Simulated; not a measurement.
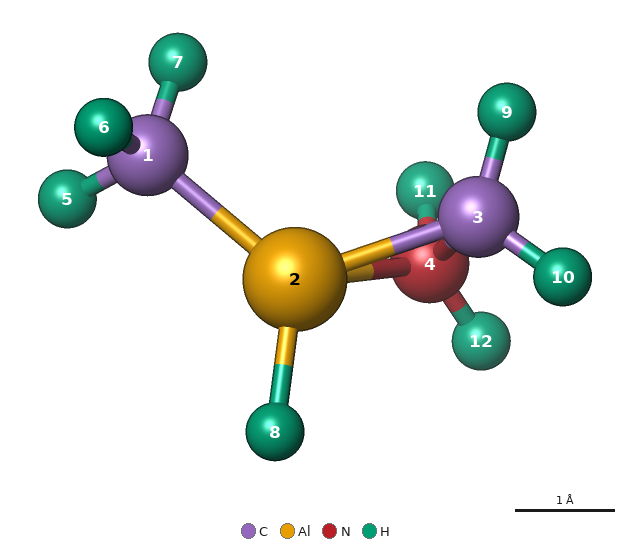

The view is orthographic, and the bar gives the scale. The computed structure is the end point of a PBE-D4/def2-SVP optimisation. No frequency run is at hand to confirm it as a minimum.

Write Cartesian coordinates in Å in the frame of the picture: x to the right, y up, z towards the viewer, origin at the mean of the atomic positions.

```xyz
12
C2H8AlN
C   -1.85   0.67   0.31
Al  -0.35  -0.59   0.54
C    1.52   0.05   0.39
N    1.02  -0.43  -0.97
H   -2.67   0.23  -0.30
H   -2.30   0.96   1.29
H   -1.54   1.62  -0.18
H   -0.55  -2.14   0.90
H    1.81   1.11   0.36
H    2.38  -0.57   0.73
H    0.98   0.31  -1.68
H    1.55  -1.22  -1.37
```

Run time: the run behind this (12 atoms in its input) needed 29 s of wall time on 2 threads of Intel Xeon Platinum 8223CL. The host was shared with other jobs. The program was a development build.
